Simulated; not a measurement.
# Si3C: single-point calculation

Si3C (8 atoms in the cell), computed with DFT PBE, scalar-relativistic, plane waves, PAW, spin-polarised.

The structure was made by swapping elements on the sites of another compound; it need not be a known phase. It belongs to a series of runs on one base structure; here: TmCd3 type (Cmcm, No. 63). Figures and captions count atoms from 1; the log counts them from 0 in places.

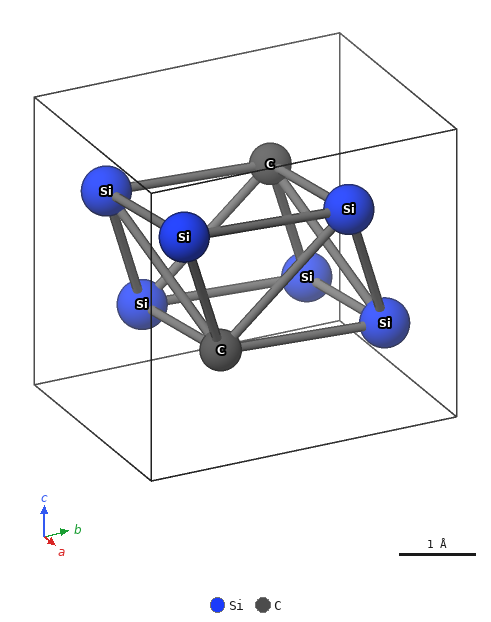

*The structure as given in the input (ball-and-stick view of the cell of the calculation, seen slightly off an axis).*

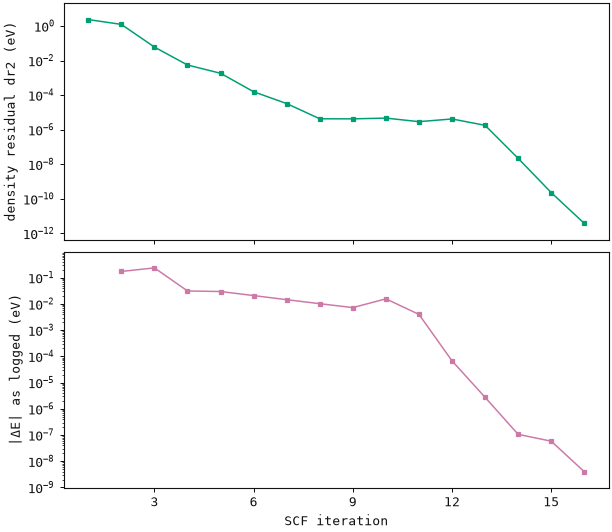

*Convergence of the self-consistent field: density residual dr2 and size of the energy change against the SCF iteration.*

The residual falls almost steadily, with no more than small rises.

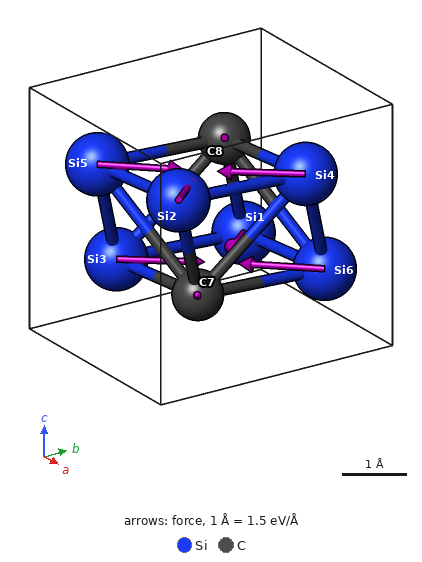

*Forces on the atoms as pink arrows (ball-and-stick view of the cell of the calculation, seen slightly off an axis; atoms are numbered from 1 in the order of the input).*

The largest act on Si3, Si4, Si5, Si6 (2.12 eV/Å); Si1, Si2 (1.72 eV/Å). The geometry is not a stationary point of this energy.

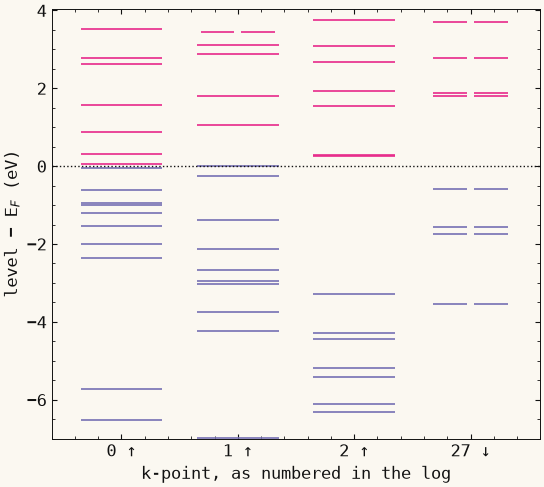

*Kohn–Sham levels near the Fermi level (dotted) at the few k-points that the log prints; levels within 0.02 eV of each other stand side by side.*

The system is metallic on the full mesh.

The input that produced these results follows, with the program's output.

Input file
```yaml
crystal:
  lattice:
    - [2.8993050384, -4.3336507944, 0.0]
    - [2.8993050384, 4.3336507944, 0.0]
    - [0.0, 0.0, 3.9144495731]
  atoms:
    - { symbol: Si, position: [0.1751, 0.8249, 0.25] }
    - { symbol: Si, position: [0.8249, 0.1751, 0.75] }
    - { symbol: Si, position: [0.1179, 0.3079, 0.25] }
    - { symbol: Si, position: [0.8821, 0.6921, 0.75] }
    - { symbol: Si, position: [0.3079, 0.1179, 0.75] }
    - { symbol: Si, position: [0.6921, 0.8821, 0.25] }
    - { symbol: C, position: [0.6321, 0.3679, 0.25], spin: 1.0 }
    - { symbol: C, position: [0.3679, 0.6321, 0.75], spin: 1.0 }
basis:
  ecutwfc: 420
kpoints:
  mp_grid: { grid: [4, 4, 6] }
hamiltonian:
  xc: pbe
scf:
  occupations: { method: gaussian, width: 0.1 }
  lower_state_search: "off"
output:
  forces: true
  stress: true
  eigenvalues: true
  populations: true
magnetization:
  spin_polarized: true
```

Run as:
```bash
dft run input.yaml --threads 1 --pin off --max-ram 2560MiB --backend cpu --events-out ev --progress --plain --runs-dir out
```

Output
```
Engine: dft, x86_64-unknown-linux-gnu
Pseudopotentials: kind: paw
Pseudopotential: Si, paw, valence charge 4, recommended cutoff 420 eV (normal), Si.paw
Pseudopotential: C, paw, valence charge 4, recommended cutoff 420 eV (normal), C.paw
Functional definition: PBE
  parameter kappa = 0.804
  parameter beta = 0.06672455060314922
  exchange = pbe_x(kappa = kappa, mu = beta*pi^2/3)
  correlation = pbe_c(beta = beta)
Crystal: 8 atoms, lattice volume = 98.367 Å³
Basis set: ecut = 420 eV, 1927 PW (Γ), exchange–correlation on 72×72×54 points (8 copies of the dense FFT grid, shifted against one another)
Bands: 25, of which v1, the nominal top of the filled ones, is band 16 counted from 1 (15 counted from 0)
Symmetry: 8 space group operations
Space group: Cmcm (ITA 63), of the structure as read, at distance tolerance 4.6e-5 Å
Magnetic group: BNS 63.457 (UNI 555), of the structure as read, at distance tolerance 4.6e-5 Å
k-points: 28 of 96
Non-local potential: Si, projectors of the file, l = 0: 2, l = 1: 2, l = 2: 2
Non-local potential: C, projectors of the file, l = 0: 2, l = 1: 2, l = 2: 1
PAW form: soft (Blöchl's): semilocal exchange-correlation on the pseudo side does not see the compensation charge
PAW one-centre angular grid: Si, 110 points (default); XC on 64 Gauss nodes
PAW one-centre angular grid: C, 110 points (default); XC on 64 Gauss nodes
Initial density: superposition of atomic densities (chi_scale 0.1, normalization cell, long waves kept (reshape's long-wave potential 0.06 eV rms))
Starting moments: Σ|m| = 2 μB on 2 of 8 sites
Initial wavefunctions: pseudopotential atomic-orbital guess
Functional: x = pbe(κ = 0.804, μ = 0.2195149727645171), c = pbe(β = 0.06672455060314922)
SCF iter   1: F=—  HF=-4305.096048 eV  |F-HF|=—  |Δ(HF+E_count)|=         —  Δρ=2.53e-2 (↑2.53e-2 ↓1.91e-2)  dr2=2.34e0  dr2_m=1.96e-1  M=0.789 μB ∫|m|=0.892 μB  β_m=0.30  ethr=3.10e-3  ⟨swp⟩=7.1  Hψ=7818  notcnv=0  defer=1
preconditioner: auto → Kerker (q_TF=auto, 2.263 Å⁻¹)  [metal: Δε(μ)=0.023 eV  Ē_g=8.599 eV  σ=0.100 eV  W_gap=0.13  n_scr=22 (ndim 8)  ℏωp=21.2 eV  f_vac=0.000  D(μ)=3.09/eV (n_scr^D=22)]
spin=Collinear: Kerker preconditioning applied to the charge; magnetization (m = ρ↑ − ρ↓) channel mixes plain (no charge-response kernel on spin).
SCF iter   2: F=—  HF=-4304.923458 eV  |F-HF|=—  |Δ(HF+E_count)|=   1.73e-1  Δρ=1.87e-2 (↑1.87e-2 ↓1.61e-2)  dr2=1.23e0  dr2_m=1.32e-1  M=0.682 μB ∫|m|=0.767 μB  β_m=0.30  ethr=3.10e-3  ⟨swp⟩=1.0  Hψ=1848  notcnv=0  defer=3
SCF iter   3: F=—  HF=-4304.686298 eV  |F-HF|=—  |Δ(HF+E_count)|=   2.37e-1  Δρ=1.23e-2 (↑7.91e-3 ↓1.23e-2)  dr2=6.01e-2  dr2_m=8.57e-2  M=0.612 μB ∫|m|=0.674 μB  β_m=0.30  ethr=3.10e-3  ⟨swp⟩=2.3  Hψ=2202  notcnv=0  defer=3
SCF iter   4: F=—  HF=-4304.717449 eV  |F-HF|=—  |Δ(HF+E_count)|=   3.12e-2  Δρ=8.72e-3 (↑8.72e-3 ↓8.09e-3)  dr2=5.50e-3  dr2_m=6.26e-2  M=0.533 μB ∫|m|=0.581 μB  β_m=0.30  ethr=1.88e-4  ⟨swp⟩=2.1  Hψ=2277  notcnv=0  defer=139
SCF iter   5: F=—  HF=-4304.747132 eV  |F-HF|=—  |Δ(HF+E_count)|=   2.97e-2  Δρ=7.06e-3 (↑7.06e-3 ↓7.00e-3)  dr2=1.83e-3  dr2_m=4.41e-2  M=0.470 μB ∫|m|=0.508 μB  β_m=0.30  ethr=1.72e-5  ⟨swp⟩=2.3  Hψ=2089  notcnv=0  defer=140
SCF iter   6: F=—  HF=-4304.767883 eV  |F-HF|=—  |Δ(HF+E_count)|=   2.08e-2  Δρ=5.96e-3 (↑5.96e-3 ↓5.82e-3)  dr2=1.56e-4  dr2_m=3.13e-2  M=0.415 μB ∫|m|=0.445 μB  β_m=0.30  ethr=5.71e-6  ⟨swp⟩=2.0  Hψ=2093  notcnv=0  defer=140
SCF iter   7: F=—  HF=-4304.782373 eV  |F-HF|=—  |Δ(HF+E_count)|=   1.45e-2  Δρ=4.99e-3 (↑4.95e-3 ↓4.99e-3)  dr2=3.23e-5  dr2_m=2.23e-2  M=0.368 μB ∫|m|=0.392 μB  β_m=0.30  ethr=4.87e-7  ⟨swp⟩=2.6  Hψ=2390  notcnv=0  defer=140
SCF iter   8: F=—  HF=-4304.792571 eV  |F-HF|=—  |Δ(HF+E_count)|=   1.02e-2  Δρ=4.22e-3 (↑4.20e-3 ↓4.22e-3)  dr2=4.26e-6  dr2_m=1.60e-2  M=0.326 μB ∫|m|=0.346 μB  β_m=0.30  ethr=1.01e-7  ⟨swp⟩=3.3  Hψ=2934  notcnv=0  defer=140
Mixer restart at iter 8: flushing history
spin-set hold released at iteration 8 (site moments contracting): the magnetisation degrees of freedom join the quasi-Newton model from the next iteration; the mixer history was flushed
SCF iter   9: F=—  HF=-4304.799813 eV  |F-HF|=—  |Δ(HF+E_count)|=   7.24e-3  Δρ=3.59e-3 (↑3.59e-3 ↓3.58e-3)  dr2=4.22e-6  dr2_m=1.16e-2  M=0.288 μB ∫|m|=0.304 μB  β_m=0.38  ethr=1.33e-8  ⟨swp⟩=3.1  Hψ=3076  notcnv=0  defer=140
SCF iter  10: F=—  HF=-4304.815376 eV  |F-HF|=—  |Δ(HF+E_count)|=   1.56e-2  Δρ=1.60e-3 (↑1.58e-3 ↓1.60e-3)  dr2=4.67e-6  dr2_m=2.29e-3  M=0.149 μB ∫|m|=0.155 μB  β_m=0.80  ethr=1.32e-8  ⟨swp⟩=4.7  Hψ=4008  notcnv=0  defer=140
SCF iter  11: F=—  HF=-4304.819362 eV  |F-HF|=—  |Δ(HF+E_count)|=   3.99e-3  Δρ=1.79e-4 (↑1.79e-4 ↓1.76e-4)  dr2=2.91e-6  dr2_m=2.79e-5  M=0.019 μB ∫|m|=0.020 μB  β_m=0.90  ethr=1.32e-8  ⟨swp⟩=4.6  Hψ=4079  notcnv=0  defer=140
SCF iter  12: F=—  HF=-4304.819429 eV  |F-HF|=—  |Δ(HF+E_count)|=   6.74e-5  Δρ=5.78e-5 (↑5.78e-5 ↓3.45e-5)  dr2=4.16e-6  dr2_m=1.44e-6  M=0.002 μB ∫|m|=0.003 μB  β_m=0.92  ethr=9.11e-9  ⟨swp⟩=3.5  Hψ=3123  notcnv=0  defer=141
SCF iter  13: F=—  HF=-4304.819432 eV  |F-HF|=—  |Δ(HF+E_count)|=   2.74e-6  Δρ=2.46e-5 (↑1.43e-5 ↓2.46e-5)  dr2=1.78e-6  dr2_m=1.19e-7  M=0.000 μB ∫|m|=0.001 μB  β_m=0.83  ethr=9.11e-9  ⟨swp⟩=2.0  Hψ=2158  notcnv=0  defer=141
iter 14 did not close the SCF: its close was put off for a magnetic moment that had not settled (scf_convergence_deferred on its scf_iter line)
SCF iter  14: F=-4304.819432 eV  HF=-4304.819432 eV  |F-HF|=1.98e-8  |Δ(HF+E_count)|=   1.06e-7  Δρ=5.61e-6 (↑5.61e-6 ↓5.36e-6)  dr2=2.19e-8  dr2_m=2.37e-8  M=0.000 μB ∫|m|=0.000 μB  β_m=0.91  ethr=3.13e-10  ⟨swp⟩=9.2  Hψ=6760  notcnv=0
iter 15 did not close the SCF: its close was put off for a magnetic moment that had not settled (scf_convergence_deferred on its scf_iter line)
SCF iter  15: F=-4304.819432 eV  HF=-4304.819432 eV  |F-HF|=2.27e-9  |Δ(HF+E_count)|=   5.81e-8  Δρ=1.35e-6 (↑1.35e-6 ↓1.33e-6)  dr2=2.29e-10  dr2_m=1.58e-9  M=0.000 μB ∫|m|=0.000 μB  β_m=0.96  ethr=6.85e-11  ⟨swp⟩=1.9  Hψ=3984  notcnv=0
SCF iter  16: F=-4304.819432 eV  HF=-4304.819432 eV  |F-HF|=4.55e-11  |Δ(HF+E_count)|=   3.99e-9  Δρ=1.96e-7 (↑1.96e-7 ↓1.84e-7)  dr2=3.79e-12  dr2_m=3.15e-11  M=-0.000 μB ∫|m|=0.000 μB  ethr=1.00e-12  ⟨swp⟩=1.0  Hψ=4592  notcnv=0
WARN: the starting moments were not kept: the SCF closed with an absolute magnetisation of 1.2e-5 μB, where they sum to 2 μB in size (2 sites). That is at most 0.1 of that sum. Measured as dr2_m measures the in/out step, that magnetisation stands 1.6e-11 eV from none, at or under the dr2_threshold of 1.0e-7 eV: it is no larger than a step whose dr2_m would equal this threshold. The system may hold no moment; this SCF shows only that its start led to no more than that. To try another start: raise the starting moments (crystal.atoms[].spin, magnetization.per_species, magnetization.initial_magnetization, or on a non-collinear deck that types none of these the spinor_matrix: blocks that start its atoms; where the total moment is fixed, keep their sum and leave initial_magnetization as it is; typed ones take the place of any that the run laid by itself, positive ones on a crystal's lanthanoids without a Hubbard term where scf.initial_density.shell_occupations: [] is typed) or, if the notice of its spin-set hold's release reads "site moments contracting" or "site moments show no strong build", lengthen the hold (scf.mixing.spin_hold: { on: { confirm: 4 } }). Each may lead to a state that holds a moment. A second SCF, from the converged charge density, with the starting moments and any scf.initial_density.shell_occupations laid on it anew, would have followed, and was not run: the deck does not ask for one (magnetization.retry_lost_moments is false, the default). To let it run, set magnetization.retry_lost_moments: true and run the deck again, where that key's refused combinations let it; where memory then withholds it, that run's warning says so.
SCF 1 converged in 16 iterations: F = -4304.819432 eV  dr2 = 3.79e-12
  greatest PAW one-centre occupation: 0.733 electrons in one spin orbital (limit 2), on the C atom at site 7 (counted from 0), in its partial waves of l = 0
SCF converged after 16 iterations
Magnetization: -0.0000 μB (16.0000 up, 16.0000 down)
Absolute magnetization: 0.0000 μB (∫|ρ↑−ρ↓|, with the PAW one-centre terms)
Spin contamination: 0.0000 ħ² per cell (⟨S²⟩ above its minimum at these occupations)
Per-site moments (μB) at R_I (Å): [(-3.130158321520942e-7, 0.996574972683032), (-3.1301583214243214e-7, 0.996574972683032), (-1.2578103909651688e-7, 0.996574972683032), (-1.2578103909266375e-7, 0.996574972683032), (-1.257810391102257e-7, 0.996574972683032), (-1.257810390981603e-7, 0.996574972683032), (-1.973381804201171e-6, 1.0615891001039028), (-1.973381804194808e-6, 1.0615891001039028)]
Free energy (F): -4304.819432 eV
Harris-Foulkes:  -4304.819432 eV  (|F-HF|=4.55e-11)
Internal energy: -4304.796088 eV  (E = F + TS)
E sigma→0 (E₀):  -4304.807760 eV
Entropy (-TS):   -0.023343 eV (-2.918 meV/atom)
Fermi energy:    10.808659 eV
--- Per-component energies (eV) ---
  E_band       = 153.530516
  E_kinetic    = 411.252926
  E_local      = -112.550096  (includes V_loc(G=0)·N_el)
  E_nonlocal   = 209.563453
  E_hartree    = 35.306383
  E_xc         = -430.855026
  E_vxc        = -404.326461  (∫ρ·V_xc dr)
  E_paw        = -3268.724562  (= ΣΔE_a)
  E_vpaw       = -21.022132  (= ΣTr[D̂ρ^β])
  E_aug_tail   = 0.000046  (compensation charges beyond the density's cutoff)
  E_ewald      = -1148.789213
  E_smearing   = -0.023343  (= −TS)
  E_closure    = 0.000000  (closes the sum)
  Σ components = -4304.819432   (vs F -4304.819432, Δ=0.00e0)
--- Forces (eV/Å), atoms counted from 1 ---
  atom   1  Si     0.00000000    -1.72173917    -0.00000000
  atom   2  Si    -0.00000000     1.72173917     0.00000000
  atom   3  Si     2.12042199     0.12885935    -0.00000000
  atom   4  Si    -2.12042199    -0.12885935     0.00000000
  atom   5  Si     2.12042199    -0.12885935    -0.00000000
  atom   6  Si    -2.12042199     0.12885935     0.00000000
  atom   7  C      0.00000000    -0.15228643    -0.00000000
  atom   8  C     -0.00000000     0.15228643     0.00000000
  max |Σ_I F_I| component: 4.44e-16 eV/Å
--- Stress (GPa, compression-positive) ---
        7.260276      -0.000000       0.000000
       -0.000000      -3.342319       0.000000
        0.000000       0.000000       9.457280
  P = ⅓ Tr σ = 4.4584 GPa (44.584 kbar)
--- Band table (eV; the first three rows and the last of 56) ---
  k-point 0 ↑: bands = ["-4.5846", "0.4138", "0.8393", "1.5765", "1.9258", "2.5210", "3.5959", "4.2746", "5.0904", "8.4389", "8.8189", "9.2699", "9.6162", "9.8153", "9.8698", "10.2029", "10.7544", "10.8564", "11.1214", "11.6956", "12.3804", "13.4423", "13.5904", "14.3343", "14.9060"]
  k-point 1 ↑: bands = ["-4.3304", "0.4405", "1.0408", "1.8320", "1.8565", "2.4958", "2.7720", "3.8297", "6.5649", "7.0505", "7.7822", "7.8691", "8.1524", "8.6821", "9.4146", "10.5509", "10.8055", "11.8674", "12.6206", "13.6935", "13.9130", "14.2443", "14.2537", "14.9080", "15.2534"]
  k-point 2 ↑: bands = ["-3.5730", "-0.6945", "1.5919", "1.6472", "2.5941", "2.7871", "3.5184", "4.4905", "4.7015", "5.3989", "5.6203", "6.3801", "6.5190", "7.5165", "11.0659", "11.1013", "12.3618", "12.7380", "13.4939", "13.8899", "14.5747", "15.7953", "16.2409", "16.8990", "16.9384"]
  k-point 27 ↓: bands = ["-0.7811", "-0.7811", "-0.4465", "-0.4465", "1.5776", "1.5776", "2.4310", "2.4310", "7.2610", "7.2610", "9.0597", "9.0597", "9.2370", "9.2370", "10.2243", "10.2243", "12.6059", "12.6059", "12.6852", "12.6852", "13.5762", "13.5762", "14.5018", "14.5018", "15.6910"]
--- Löwdin populations: 8 sites ---
  site symbol       q [e]    m [muB]
     0     Si      3.7471    -0.0000
     1     Si      3.7471    -0.0000
     2     Si      3.6815    -0.0000
     3     Si      3.6815    -0.0000
     4     Si      3.6815    -0.0000
     5     Si      3.6815    -0.0000
     6      C      4.5506    -0.0000
     7      C      4.5506    -0.0000
  spilling = 0.021205 (of n_electrons = 32.000000)
```

File populations.tsv
```
# site	symbol	l	j	q_up	q_dn
# orbitals = lowdin
# n_electrons = 32.000000
# spilling = 0.021205
0	Si	0_3S	-	0.641636	0.641636
0	Si	1_3P	-	1.231913	1.231913
1	Si	0_3S	-	0.641636	0.641636
1	Si	1_3P	-	1.231913	1.231913
2	Si	0_3S	-	0.662987	0.662987
2	Si	1_3P	-	1.177769	1.177769
3	Si	0_3S	-	0.662987	0.662987
3	Si	1_3P	-	1.177769	1.177769
4	Si	0_3S	-	0.662987	0.662987
4	Si	1_3P	-	1.177769	1.177769
5	Si	0_3S	-	0.662987	0.662987
5	Si	1_3P	-	1.177769	1.177769
6	C	0_2S	-	0.872977	0.872977
6	C	1_2P	-	1.402321	1.402323
7	C	0_2S	-	0.872977	0.872977
7	C	1_2P	-	1.402321	1.402323
```

Summary

- outcome: converged
- space group (tolerance 0.01 Å): Cmcm (63)
- electrons treated: 32
- free energy: −4304.8194 eV
- Fermi energy: 10.809 eV
- gap on the k-point mesh: none (metallic)
- net moment of the cell: 0.00 μB
- integrated absolute moment: 0.00 μB
- pressure: 4.46 GPa
- largest force (length of the vector): 2.124 eV/Å
- hardware: 1 thread of Intel Xeon (Sapphire Rapids), 176 GiB of memory available, shared host
- wall time: 14 s
- peak memory: 0.45 GiB

Warnings of the run: some starting moments were not kept.
